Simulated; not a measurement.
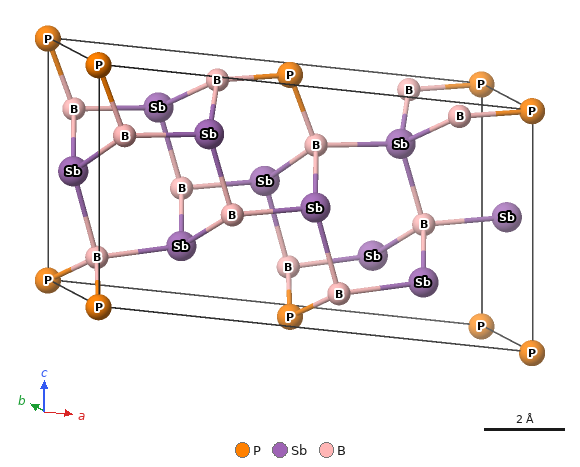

Crystalline B$_{4}$Sb$_{3}$P (a generated structure, set up in Cm), before the relaxation. The picture is a ball-and-stick view of the conventional cell (2 times the calculation's cell), seen slightly off an axis. Lengths and directions refer to the drawn axes.

These are results of DFT, r2SCAN, plane waves, PAW, not measurements.

Input file:
```yaml
crystal:
  lattice:
    - [5.9615218589, -1.7996356185, 0.0052800797]
    - [5.9615218589, 1.7996356185, 0.0052800797]
    - [-1.0784824032, 0.0, 6.1579889903]
  atoms:
    - { symbol: P, position: [0.0012573932, 0.0012573932, 0.0041615357] }
    - { symbol: Sb, position: [0.5011683746, 0.5011683746, 0.4976786399] }
    - { symbol: Sb, position: [0.7462830987, 0.7462830987, 0.2407260715] }
    - { symbol: Sb, position: [0.2519740454, 0.2519740454, 0.7594392673] }
    - { symbol: B, position: [0.4467628301, 0.4467628301, 0.8430959858] }
    - { symbol: B, position: [0.941169353, 0.941169353, 0.2836364238] }
    - { symbol: B, position: [0.1686791193, 0.1686791193, 0.0574569687] }
    - { symbol: B, position: [0.6927057857, 0.6927057857, 0.5638051073] }
kpoints:
  mp_grid: { grid: [6, 6, 4] }
hamiltonian:
  xc: r2scan
scf:
  occupations: { method: fermi_dirac, width: 0.02 }
relax:
  f_tol: 0.005
  cell: {}
```

Run as
```bash
dft run input.yaml --threads 4 --pin off --max-ram 6451MiB --backend cpu --events-out ev --progress --plain --runs-dir out
```

What does the optimiser find from here?

Answer. The largest moves relative to the cell, 0.004 Å, are those of B5 and B7. B5 goes along [1 0 3]. Largest moves by element: B 0.004 Å, Sb 0.002 Å, P 0.001 Å. Cell: a 11.923 → 11.875 Å (−0.4 %), b 3.599 → 3.587 Å (−0.4 %), c 6.252 → 6.226 Å (−0.4 %). Volume −1.2 %. Among the contacts that change: Sb2–B5 2.359 → 2.348 Å, Sb2–B6 2.283 → 2.272 Å, Sb2–B8 2.250 → 2.239 Å, Sb4–B7 2.257 → 2.246 Å. The space group stays Cm (No. 8). Over 3 accepted moves (4 points after the start) the energy falls by 0.9 meV per atom. Largest force component: 0.062 eV/Å at the start, 0.0032 eV/Å at the end. Pressure: −1.37 GPa at the start and 0.01 GPa at the end. The SCF was repeated once at an unchanged geometry on a basis and grid sized afresh for the cell, which shifted the energy by less than 0.05 meV per atom at most.

The structure at the end:

```xyz
8
Lattice="5.9374 -1.7933 0.0047 5.9374 1.7933 0.0047 -1.0747 0.0000 6.1322" Properties=species:S:1:pos:R:3 pbc="T T T"
P     0.0116    0.0000    0.0264
Sb    5.4172    0.0000    3.0558
Sb    8.6029    0.0000    1.4842
Sb    2.1742    0.0000    4.6576
B     4.3970    0.0000    5.1704
B    10.8701    0.0000    1.7515
B     1.9453    0.0000    0.3549
B     7.6191    0.0000    3.4638
```

Timing: the r2SCAN relaxation behind this (8 atoms in its input) took 33 s of wall time on 4 threads of Intel Xeon Platinum 8488C (Sapphire Rapids), with a peak memory of 1 GiB. The host was shared, so the time is rough. The program was a development build.
